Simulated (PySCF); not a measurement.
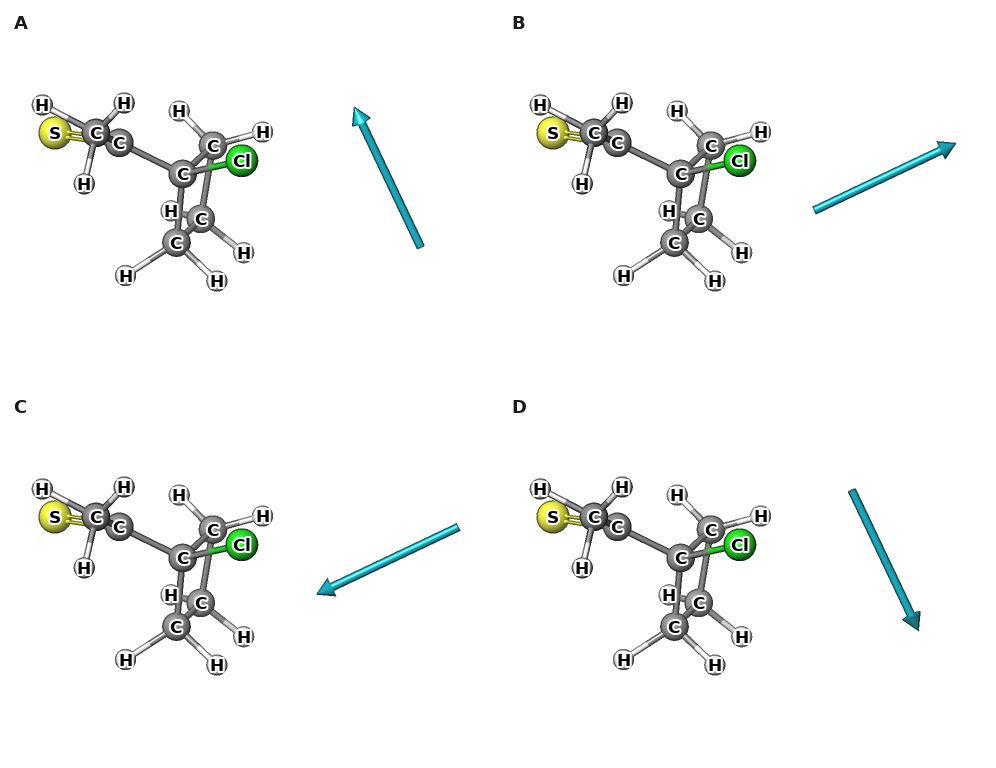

The same molecule four times, each with an arrow. Geometry: a frame of a GFN2-xTB molecular-dynamics simulation, not a minimum. Method: PBE0/pcSseg-1, gas phase (PySCF 2.14.0).

**Which arrow points along the dipole moment, from the negative to the positive end?**

D. The dipole moment is 1.18 D.

Time and hardware: the PBE0/pcSseg-1 NMR shielding run behind this (17 atoms in its input) took 83 s of wall time on one thread (processor not recorded).
